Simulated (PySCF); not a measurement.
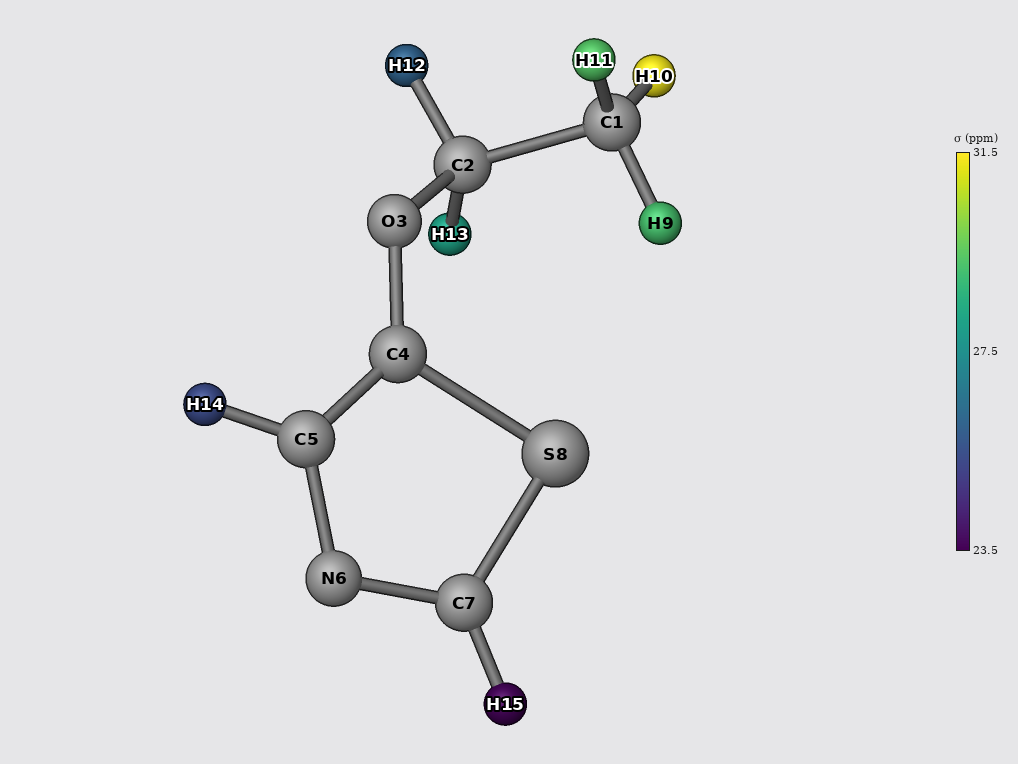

Atoms are coloured by their isotropic NMR shieldings (H only, the others grey). Geometry: a frame of a GFN2-xTB molecular-dynamics simulation, not a minimum. Method: GIAO PBE0/pcSseg-1 NMR shielding, non-relativistic, gas phase (PySCF 2.14.0).

List the isotropic NMR shieldings of the H atoms.

| atom | σ (ppm) |
| --- | --- |
| H9 | 29.19 |
| H10 | 31.32 |
| H11 | 29.38 |
| H12 | 26.03 |
| H13 | 28.14 |
| H14 | 25.35 |
| H15 | 23.62 |

Cost: the PBE0/pcSseg-1 NMR shielding run behind this (15 atoms in its input) took 67 s of wall time on one thread (processor not recorded).
